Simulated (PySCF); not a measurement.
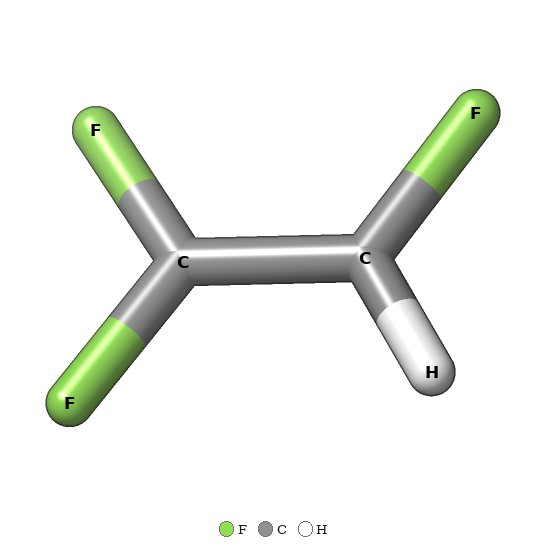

The geometry was computed by an optimisation with PBE0-D3(BJ)/def2-SVP. No frequency run is at hand to confirm it as a minimum. Properties computed with CAM-B3LYP/def2-SVPD in chloroform (IEF-PCM) (PySCF 2.14.0). Excitations: vertical, linear response.

Q: What is the HOMO energy (Kohn–Sham orbital)?

A: −8.98 eV.

Q: Give the HOMO–LUMO gap at this level.

A: 10.19 eV.

Q: What is the mean static polarisability?

A: 32.7 bohr³.

Q: Give the brightest of the 6 lowest singlets at this level.

A: 7.72 eV.

Cost: the TDDFT CAM-B3LYP/def2-SVPD run behind this (6 atoms in its input) took 6.1 s of wall time on one thread (processor not recorded).
